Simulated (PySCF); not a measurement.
## Electronic structure of C₃H₈ClGeN (SMILES [NH2][Ge]1([Cl])[CH2]C[CH2]1) in real space

```csv
atom,x (Å),y (Å),z (Å)
N,2.2776,0.7119,0.2669
Ge,0.7346,-0.1716,0.7236
Cl,1.2207,-1.0915,2.5775
C,-0.9816,0.8723,0.5127
C,-1.3088,0.0510,-0.7479
C,-0.4098,-1.1900,-0.6236
H,2.2937,1.1316,-0.6507
H,3.1474,0.2224,0.4207
H,-1.6825,0.6630,1.3188
H,-0.9619,1.9470,0.3533
H,-2.3658,-0.2040,-0.8187
H,-1.0378,0.6181,-1.6387
H,0.0043,-1.5415,-1.5653
H,-0.9309,-2.0193,-0.1510
```

Geometry: GFN2-xTB.

Method: PBE0/def2-SVPD, SCF density, gas phase (PySCF).

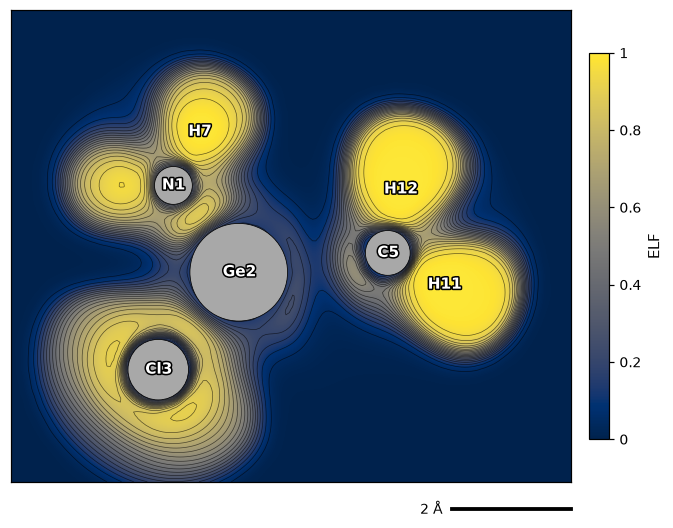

Figure 1. ELF on the plane of atoms H11, C5 and H12. Grey discs cover the atomic cores.

> What does the map show?

Atoms in the plane: N, Ge, Cl, C and H.
Ge–N (1.84 Å): the ELF peaks at about 0.90 in the valence shell of N, 0.7 Å from its nucleus, and is about 0.50 at the midpoint.
Ge–Cl (2.13 Å): the ELF peaks at about 0.85 in the valence shell of Cl, 0.8 Å from its nucleus, and is about 0.65 at the midpoint.
N–H (1.01 Å): the ELF climbs to about 1 towards the hydrogen, as it does in any bond to H (an ordinary covalent bond to hydrogen).
C–H (1.09 Å): the ELF climbs to about 1 towards the hydrogen; a covalent bond by its length.
The ELF also peaks beside Cl3, away from the bonds: lone-pair regions.

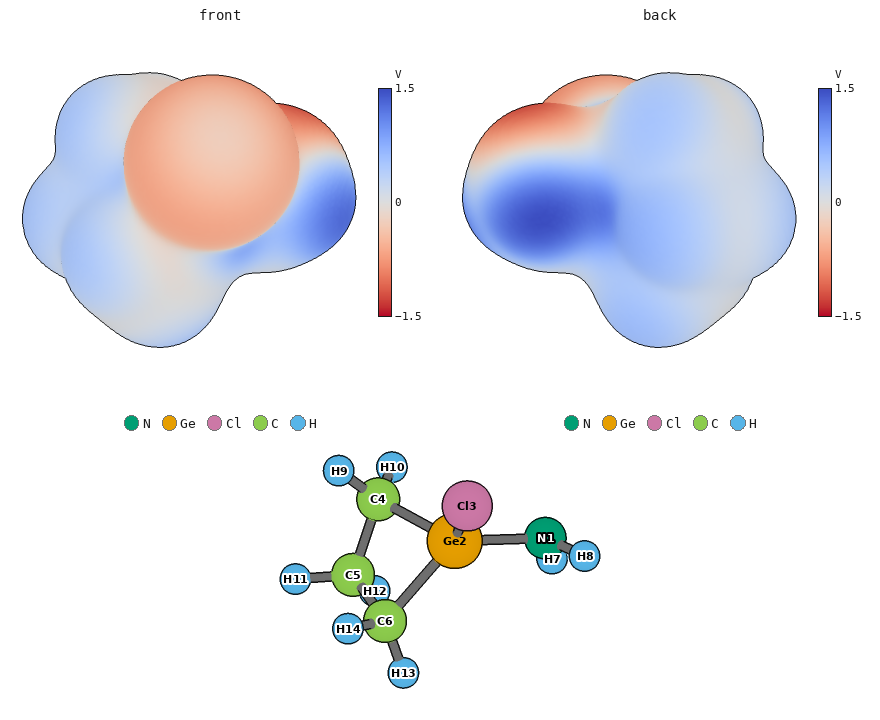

Figure 2. The molecular electrostatic potential painted on the density surface at 0.001 e/bohr³, seen from the front and from behind; the colour scale runs from red (negative) to blue (positive). The bare structure is drawn below in the same view.

> Where is the surface potential most negative and most positive?

The most negative region (about −1.2 V) lies over N1, the most positive (about +1.4 V) over H7. N1 is a likely acceptor of a hydrogen bond.

> What dipole moment does the calculation give?

Its dipole moment is 2.57 D.

Time and hardware: the TDDFT PBE0/def2-SVPD run behind this (14 atoms in its input) needed 44 s of wall time on one thread of Arm Neoverse V1, with a peak memory of 0.84 GiB. The host was shared, so the time is rough.
